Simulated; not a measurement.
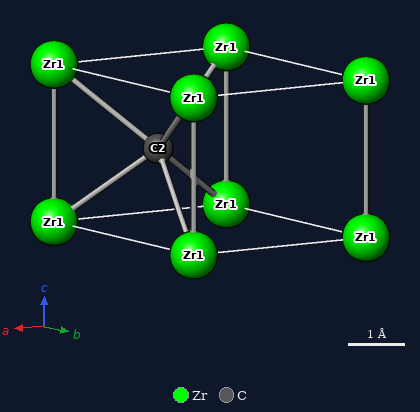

Figure 1. The input geometry (ball-and-stick view of the cell of the calculation, seen at an oblique angle; atoms are numbered from 1 in the order of the input). An atom can appear more than once, as a periodic image. Near neighbours in the periodic cell (some may lie outside the picture): Zr has 6 C at 2.39 Å and 2 Zr at 2.93 Å; C has 6 Zr at 2.39 Å.

**Single-point calculation, with input and output: ZrC**

System: ZrC (P-6m2, 2 atoms in the cell).
Method: DFT, r2SCAN, plane waves, PAW, no spin polarisation.

The structure was built on a prototype by a generator; it need not be a known phase. Figures and captions count atoms from 1; the log counts them from 0 in places.

### Input file
```yaml
crystal:
  lattice:
    - [3.272919481008, 0.0, 0.0]
    - [-1.636459740504, 2.834431415093, 0.0]
    - [0.0, 0.0, 2.9310467534]
  atoms:
    - { symbol: Zr, position: [-3.700743415525e-17, 0.0, 0.0] }
    - { symbol: C, position: [0.6666666666667, 0.3333333333333, 0.5] }
basis:
  ecutwfc: 500
  ecutrho_ratio: 4
kpoints:
  mp_grid: { grid: [12, 12, 12], shift: [0.5, 0.5, 0.5] }
hamiltonian:
  xc: r2scan
scf:
  occupations: { method: gaussian, width: 0.05 }
  mixing: { algorithm: msr1, beta: 0.7, ndim: 16 }
output:
  forces: true
  stress: true
  write_density: true
  write_potential: true
  elf: true
  volumetric_format: npy
```

Launched with:
```bash
dft run input.yaml --threads 2 --pin off --max-ram 2662MiB --backend cpu --events-out ev --progress --plain --runs-dir out
```

### Log
```
Warning: crystal.symmetry: narrowed to the stabiliser of the k-point mesh — unitary ops 12 → 4; excluded 8 operations that carry a point of the 12×12×12 mesh (shift [0.5, 0.5, 0.5]) off the mesh (the run samples exactly the mesh kpoints.mp_grid names, as under crystal.symmetry.detect: false, and its converged state has the mesh's symmetry, not the crystal's; ε∞, the Born charges and the force constants of a linear response (`dielectric:` by the response, `phonons.method: dfpt`) are averaged over those of the crystal's operations that the state keeps within a tolerance, where `mesh_tensors`, `unaveraged_element` or `gamma_mean_max_change_ev_ang2` stands beside them; a row that `dielectric.field_direction` solves alone is averaged likewise, with nothing beside; a Γ-centred mesh of equal divisions is mapped onto itself by every operation and keeps the whole group, as does a half-shifted one under kpoints.further_shifts: images)
Engine: dft, aarch64-unknown-linux-gnu
Pseudopotentials: kind: paw
Pseudopotential: Zr, paw, valence charge 12, recommended cutoff 500 eV (meta_gga), Zr.paw
Pseudopotential: C, paw, valence charge 4, recommended cutoff 500 eV (meta_gga), C.paw
Functional definition: r2SCAN
  parameter k0 = 0.174
  parameter k1 = 0.065
  parameter a1 = 4.9479
  exchange = r2scan_x(k0 = k0, k1 = k1, a1 = a1)
  correlation = r2scan_c
Crystal: 2 atoms, lattice volume = 27.191 Å³
Basis set: ecut = 500 eV, 665 PW (Γ), exchange–correlation on 96×96×96 points (64 copies of the dense FFT grid, shifted against one another)
Bands: 12, of which v1, the nominal top of the filled ones, is band 8 counted from 1 (7 counted from 0)
Symmetry: 4 space group operations
k-points: 252 of 1728 (time reversal used)
Non-local potential: Zr, projectors of the file, l = 0: 3, l = 1: 2, l = 2: 2, l = 3: 2
Non-local potential: C, projectors of the file, l = 0: 2, l = 1: 2, l = 2: 1
PAW form: soft (Blöchl's): semilocal exchange-correlation on the pseudo side does not see the compensation charge
PAW frozen core: Zr, regenerated for the run's functional (the file was generated under x = pbe(κ = 0.804, μ = 0.2195149727645171), c = pbe(β = 0.06672455060314922))
PAW frozen core: C, regenerated for the run's functional (the file was generated under x = pbe(κ = 0.804, μ = 0.2195149727645171), c = pbe(β = 0.06672455060314922))
PAW one-centre angular grid: Zr, 590 points (default); XC on 160 Gauss nodes
PAW one-centre angular grid: C, 302 points (default); XC on 239 of its mesh's 2573 points in the sphere
Initial density: superposition of atomic densities (neutral atoms: chi_scale 0, normalization atom), corrected by the library's trained network
Initial wavefunctions: pseudopotential atomic-orbital guess
Functional: x = r2scan, c = r2scan; τ floored in thin density (d = 2e-4 eV/Å³)
SCF iter   1: F=—  HF=-4447.141525 eV  |F-HF|=—  |Δ(HF+E_count)|=         —  Δρ=1.30e-2  dr2=5.83e-2  dr2_τ=1.11e-1  ethr=1.77e-3  ⟨swp⟩=5.9  Hψ=15911  notcnv=0
preconditioner: auto → none  [metal: Δε(μ)=0.046 eV  Ē_g=8.555 eV  σ=0.050 eV  W_gap=0.48  n_scr=8 (ndim 16)  ℏωp=20.1 eV  f_vac=0.000  D(μ)=0.26/eV (n_scr^D=0)  sad-step TF]
SCF iter   2: F=—  HF=-4447.190229 eV  |F-HF|=—  |Δ(HF+E_count)|=   4.87e-2  Δρ=5.70e-3  dr2=5.89e-3  dr2_τ=1.43e-3  ethr=3.64e-4  ⟨swp⟩=2.0  Hψ=7058  notcnv=0
SCF iter   3: F=—  HF=-4447.192529 eV  |F-HF|=—  |Δ(HF+E_count)|=   2.30e-3  Δρ=2.00e-3  dr2=1.75e-3  dr2_τ=1.41e-4  ethr=3.68e-5  ⟨swp⟩=2.6  Hψ=5371  notcnv=0
SCF iter   4: F=—  HF=-4447.192371 eV  |F-HF|=—  |Δ(HF+E_count)|=   1.57e-4  Δρ=8.70e-4  dr2=3.12e-4  dr2_τ=1.92e-5  ethr=1.10e-5  ⟨swp⟩=2.0  Hψ=3983  notcnv=0
SCF iter   5: F=—  HF=-4447.192327 eV  |F-HF|=—  |Δ(HF+E_count)|=   4.41e-5  Δρ=2.40e-4  dr2=2.31e-5  dr2_τ=2.15e-7  ethr=1.95e-6  ⟨swp⟩=2.2  Hψ=3629  notcnv=0
SCF iter   6: F=—  HF=-4447.192326 eV  |F-HF|=—  |Δ(HF+E_count)|=   1.46e-6  Δρ=1.91e-5  dr2=9.72e-8  dr2_τ=5.28e-8  ethr=6.25e-10  ⟨swp⟩=8.9  Hψ=22827  notcnv=0
SCF iter   7: F=-4447.192326 eV  HF=-4447.192326 eV  |F-HF|=1.98e-8  |Δ(HF+E_count)|=   1.39e-8  Δρ=8.15e-6  dr2=2.70e-8  dr2_τ=1.90e-9  ethr=6.07e-10  ⟨swp⟩=6.6  Hψ=18223  notcnv=0
SCF 1 converged in 7 iterations: F = -4447.192326 eV  dr2 = 2.70e-8
  greatest PAW one-centre occupation: 0.989 electrons in one spin orbital (limit 2), on the Zr atom at site 0 (counted from 0), in its partial waves of l = 1
```

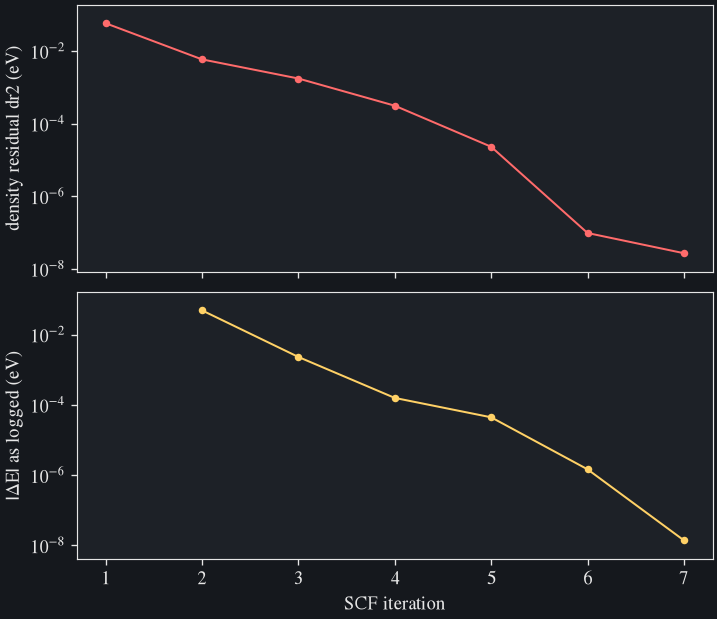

Figure 2. Convergence of the self-consistent field: density residual dr2 and size of the energy change against the SCF iteration. The residual falls at every step.

```
SCF converged after 7 iterations
Free energy (F): -4447.192326 eV
Harris-Foulkes:  -4447.192326 eV  (|F-HF|=1.98e-8)
Internal energy: -4447.191957 eV  (E = F + TS)
E sigma→0 (E₀):  -4447.192141 eV
Entropy (-TS):   -0.000368 eV (-0.184 meV/atom)
Fermi energy:    14.074455 eV
--- Per-component energies (eV) ---
  E_band       = -70.888644
  E_kinetic    = 421.248012
  E_local      = -637.319576  (includes V_loc(G=0)·N_el)
  E_nonlocal   = 104.380177
  E_hartree    = 194.268292
  E_xc         = -204.016376
  E_vxc        = -277.348411  (∫ρ·V_xc dr)
  E_paw        = -3070.694603  (= ΣΔE_a)
  E_vpaw       = -86.069855  (= ΣTr[D̂ρ^β])
  E_aug_tail   = 0.000012  (compensation charges beyond the density's cutoff)
  E_vtau       = 15.682881  (kinetic-family band-sum trace: ∫τ·v_τ [+ j·A + Jᵃ·Aᵃ] dr)
  E_ewald      = -1254.868380
  E_core_change = -0.189515  (= ΣΔE_core)
  E_smearing   = -0.000368  (= −TS)
  E_closure    = -0.000000  (closes the sum)
  Σ components = -4447.192326   (vs F -4447.192326, Δ=0.00e0)
--- Forces (eV/Å), atoms counted from 1 ---
  atom   1  Zr     0.00115065    -0.00066433     0.00000000
  atom   2  C     -0.00115207     0.00066515     0.00000000
  max |Σ_I F_I| component: 1.42e-6 eV/Å
--- Stress (GPa, compression-positive) ---
       -0.317203       0.060734       0.000000
        0.060734      -0.247073       0.000000
        0.000000       0.000000       0.450496
  P = ⅓ Tr σ = -0.0379 GPa (-0.379 kbar)
--- Band table (eV; the first three rows and the last of 252) ---
  k-point 0: bands = ["-35.8958", "-13.0401", "-13.0085", "-12.6090", "2.4963", "12.1418", "12.4653", "13.0158", "15.6605", "19.2325", "19.4604", "20.1821"]
  k-point 1: bands = ["-35.8778", "-13.0228", "-12.9913", "-12.7849", "2.7726", "12.2995", "12.5885", "12.7505", "15.7048", "18.1573", "18.4473", "20.4770"]
  k-point 2: bands = ["-35.8463", "-13.0828", "-12.9886", "-12.9614", "3.2775", "11.9665", "12.5866", "12.8203", "16.1069", "17.1344", "17.7171", "20.9134"]
  k-point 251: bands = ["-35.6855", "-13.6339", "-13.5141", "-13.0147", "4.3664", "10.2709", "11.6608", "11.9407", "16.2770", "19.5630", "20.6986", "21.2921"]
```

### File rho_z.tsv
```
# z_ang	rho[e/angstrom^3]
# format = dft-planar-average/11
# lattice	3.272919481	0.000000000	0.000000000
# lattice	-1.636459741	2.834431415	0.000000000
# lattice	0.000000000	0.000000000	2.931046753
# sites	2
# site	40	-0.000000000	0.000000000	0.000000000
# site	6	1.636459741	0.944810472	1.465523377
0.000000	9.078430e-1
0.122127	8.980949e-1
0.244254	8.601042e-1
0.366381	7.810214e-1
0.488508	6.669743e-1
0.610635	5.473772e-1
0.732762	4.561067e-1
0.854889	4.105699e-1
0.977016	4.063916e-1
1.099143	4.258677e-1
1.221269	4.502051e-1
1.343396	4.676582e-1
1.465523	4.737720e-1
1.587650	4.676582e-1
1.709777	4.502051e-1
1.831904	4.258677e-1
1.954031	4.063916e-1
2.076158	4.105699e-1
2.198285	4.561067e-1
2.320412	5.473772e-1
2.442539	6.669743e-1
2.564666	7.810214e-1
2.686793	8.601042e-1
2.808920	8.980949e-1
```

### File v_z.tsv
```
# z_ang	v_es[eV]	v_tot[eV]
# format = dft-planar-average/11
# xc	r2scan
# density_cutoff_ev	2000
# datasets	Zr=:simpson_from_first_knot:soft:shift=0	C=:simpson_from_first_knot:soft:shift=0
# lattice	3.272919481	0.000000000	0.000000000
# lattice	-1.636459741	2.834431415	0.000000000
# lattice	0.000000000	0.000000000	2.931046753
# sites	2
# site	40	-0.000000000	0.000000000	0.000000000
# site	6	1.636459741	0.944810472	1.465523377
0.000000	-3.608018e0	-1.713229e1
0.122127	-3.113349e0	-1.644156e1
0.244254	-1.687934e0	-1.490881e1
0.366381	4.933257e-1	-1.271427e1
0.488508	3.167445e0	-9.725616e0
0.610635	5.955359e0	-6.507768e0
0.732762	8.398490e0	-3.695666e0
0.854889	9.949071e0	-1.933596e0
0.977016	1.032268e1	-1.580511e0
1.099143	9.855560e0	-2.267086e0
1.221269	9.036896e0	-3.170752e0
1.343396	8.291655e0	-4.031331e0
1.465523	7.987714e0	-4.504626e0
1.587650	8.291655e0	-4.031331e0
1.709777	9.036896e0	-3.170752e0
1.831904	9.855560e0	-2.267086e0
1.954031	1.032268e1	-1.580511e0
2.076158	9.949071e0	-1.933596e0
2.198285	8.398490e0	-3.695666e0
2.320412	5.955359e0	-6.507768e0
2.442539	3.167445e0	-9.725616e0
2.564666	4.933257e-1	-1.271427e1
2.686793	-1.687934e0	-1.490881e1
2.808920	-3.113349e0	-1.644156e1
```

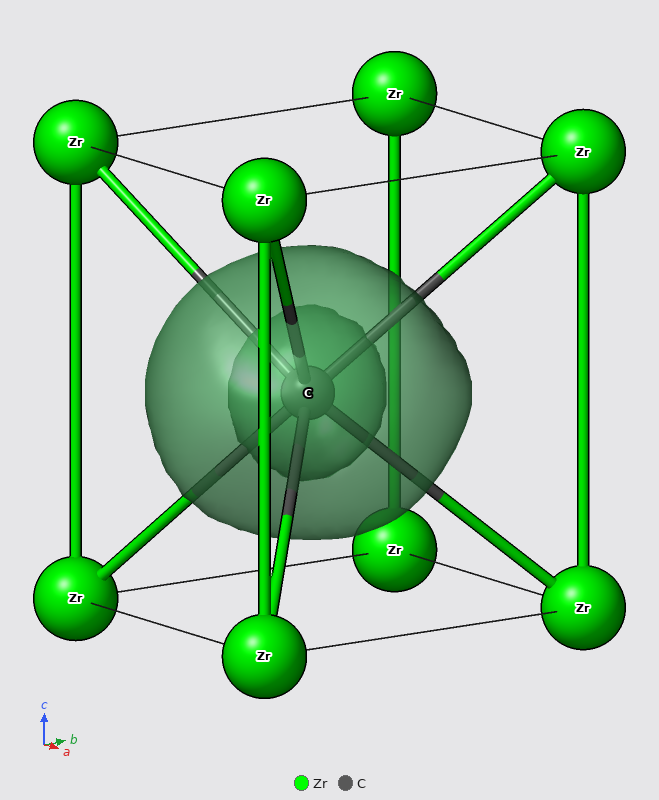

Figure 3. Isosurface of the ELF at 0.7 (green), seen slightly off an axis. Core shells and regions of very low density are left out. Sticks mark near contacts. The outline is the cell set on symmetry axes. Profiles from the grid: Zr–C (2.39 Å): the ELF is about 0.25 at the midpoint. Zr–Zr (2.93 Å): the ELF is about 0.10 at the midpoint. The fields are those of the smooth PAW valence density.

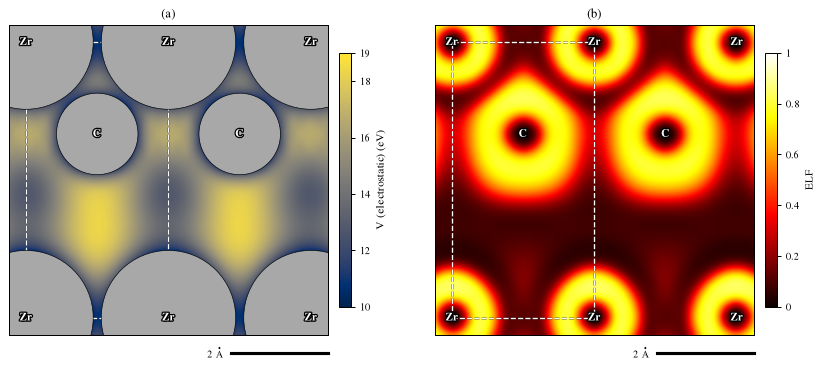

Figure 4. (a) electrostatic potential energy of an electron; (b) ELF on the (110) plane of the conventional cell. Grey discs, where drawn, cover atomic cores. Atoms in the plane: Zr and C. Zr–C (2.39 Å): the ELF is about 0.25 at the midpoint. Zr–Zr (2.93 Å): the ELF is about 0.10 at the midpoint. The strong features right at Zr lie inside the PAW spheres (semicore, d or f shells) and say nothing about bonding. Outside the cores the potential energy rises away from the atoms and is highest about 1.9 Å from the nearest atoms; outside the discs it spans about 8 eV, and its zero is arbitrary.

### Summary

```tsv
quantity	value
outcome	converged
space group (tolerance 0.01 Å)	P-6m2 (187)
electrons treated	16
free energy	−4447.1923 eV
Fermi energy	14.074 eV
pressure	−0.04 GPa
largest force (length of the vector)	0.001 eV/Å
hardware	2 threads of Arm Neoverse V1, 24 GiB of memory available, shared host
wall time	16 s (CPU time 31 s)
peak memory	0.47 GiB
```

### Remarks

Settings chosen away from the usual ones: scf.mixing.algorithm = "msr1", scf.mixing.beta = 0.7, scf.mixing.ndim = 16, kpoints.mp_grid.shift = [0.5, 0.5, 0.5]. The program warns: the k-point mesh lowers the symmetry that the run can use.
